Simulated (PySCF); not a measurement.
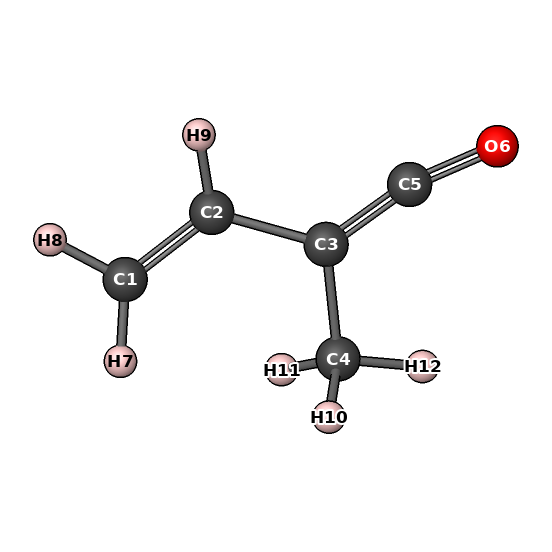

The questions are on isotropic NMR shieldings of the C atoms. Geometry: a distorted geometry made from a computed GFN2-xTB structure, not a minimum. Method: GIAO PBE0/pcSseg-1 NMR shielding, non-relativistic, gas phase (PySCF 2.14.0).

Which C atom is the most shielded (lowest chemical shift)?

Answer. C4 (164.7 ppm).

Which C atom is the least shielded (highest chemical shift)?

Answer. C5 (−31.9 ppm).

How wide is the range of C shifts?

Answer. 196.6 ppm.

Give the isotropic NMR shieldings of the C atoms atom by atom.

```json
{"atom": "C1", "σ (ppm)": "69.5"}
{"atom": "C2", "σ (ppm)": "45.6"}
{"atom": "C3", "σ (ppm)": "147.2"}
{"atom": "C4", "σ (ppm)": "164.7"}
{"atom": "C5", "σ (ppm)": "−31.9"}
```

The PBE0/pcSseg-1 NMR shielding run behind this (12 atoms in its input) took 11 s of wall time on one thread (processor not recorded).
